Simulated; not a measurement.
This input was run:

```
crystal:
  lattice:
    - [5.579097, 0.0, 0.0]
    - [0.0324, 5.01766, 0.0]
    - [-0.5696, -1.125958, 3.516303]
  atoms:
    - { symbol: Au, position: [0.0, 0.0, 0.0] }
    - { symbol: F, position: [0.1389, 0.2717, 0.8031] }
    - { symbol: F, position: [0.8611, 0.7283, 0.1969] }
    - { symbol: F, position: [0.5, 0.5, 0.5] }
    - { symbol: F, position: [0.686, 0.1416, 0.8871] }
    - { symbol: F, position: [0.314, 0.8584, 0.1129] }
    - { symbol: Zn, position: [0.5, 0.5, 0.0] }
kpoints:
  mp_grid: { grid: [3, 4, 5], shift: [0.0, 0.0, 0.0] }
magnetization:
  spin_polarized: false
scf:
  occupations: { method: cold, width: 0.0107 }
  lower_state_search: "off"
  max_iter: 200
hamiltonian:
  pseudopotentials: { kind: paw }
  xc: pbe
basis:
  ecutwfc: 420
  fft_grid_basis: typed
output:
  forces: true
  stress: true
  eigenvalues: true
  bader: true
  populations: true
  elf: true
  write_potential: true
  volumetric_format: npy
  dos:
    e_range: [-12, 8]
    de: 0.05
    projected: { site_lists: { Au: [Au], F: [F], Zn: [Zn] } }
checkpoint:
  read: saved_state
```

What will the density of states look like?

There is a gap; over the k points computed it is 2.15 eV. By projected weight, the top eV of the valence band is F (55 %) and Au (40 %); the bottom eV of the conduction band is F (50 %) and Au (50 %). The upper group of valence states starts about 7.1 eV under the valence-band top, with a gap beneath it; it holds about 48 electrons a cell.

The structure was built from a prototype or by substitution, so it need not be a known phase. The atoms aren't at rest in this cell (largest force 0.5 eV/Å), so the relaxed material can differ. The cell is at 6 GPa in this functional. Spin-orbit coupling is left out, which matters for Au.

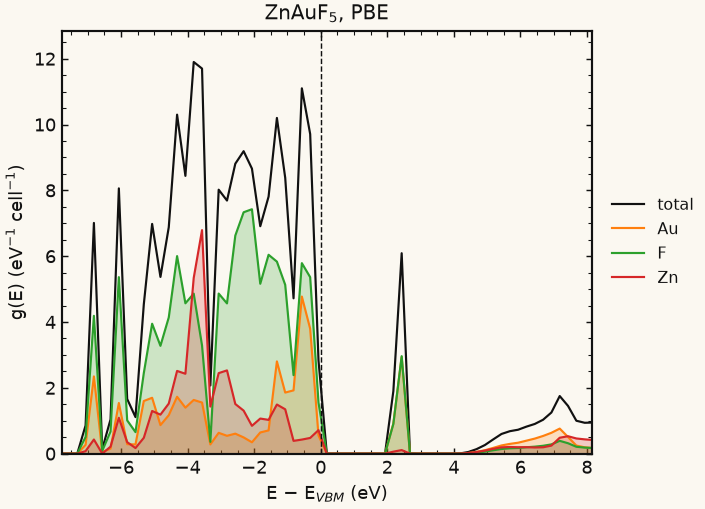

Density of states. Energies are counted from the top of the valence band. The partial curves are projected on Löwdin-orthogonalised atomic shells.

Time and hardware: the calculation behind this (7 atoms in its input) needed 66 s of wall time on one thread (processor not recorded). The program was a development build.
